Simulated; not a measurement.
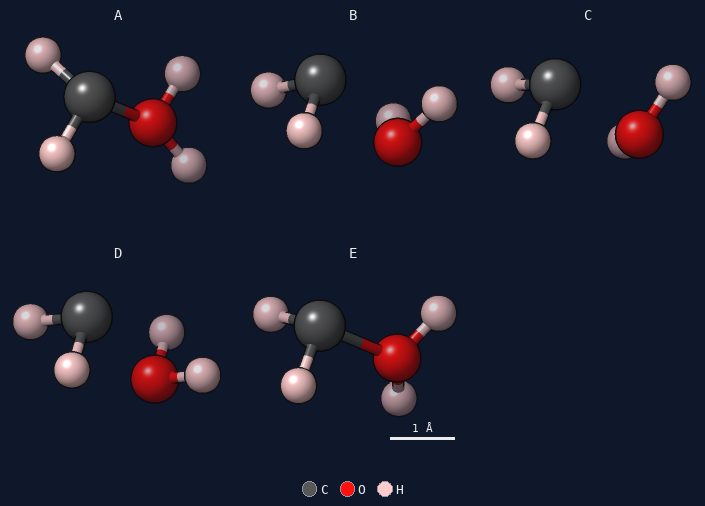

5 geometries from one relaxation of CH$_{4}$O, in shuffled order. A ball-and-stick model, seen at a tilt.

It is one of the separated reactants of a reaction.

Method: RKS PBE-D4/def2-SVP. Set-up: force threshold 0.03 eV/Å; at most 250 steps.

> Order the frames from highest to lowest energy.

A, E, C, B, D. They are steps 0, 3, 7, 9, 13, at +32.1 kcal/mol, +5.61 kcal/mol, +1.58 kcal/mol, +0.41 kcal/mol relative to the last. Over 13 geometry steps the energy falls by 32.1 kcal/mol. Largest force component: 4.6 eV/Å at the start, 0.026 eV/Å at the end. An H atom moves most after the best rigid fit: 1.27 Å. By element the largest moves are H 1.27 Å, O 0.36 Å, C 0.30 Å. Among the contacts that change: C–O 1.409 → 1.797 Å, C–H 1.090 → 1.127 Å, H–O 0.959 → 0.980 Å. Bond angles that change, for instance: H–C–H 108.1° → 99.7°, H–O–H 98.3° → 101.5°.

Cost: the run behind this (6 atoms in its input) took 3.8 s of wall time on 2 threads of Intel Xeon 6975P-C. The command was `dft run in.yaml --threads 2 --pin off --events-out ev --progress --plain --max-ram 4352MiB`. The host was shared with other jobs. The program was a development build.
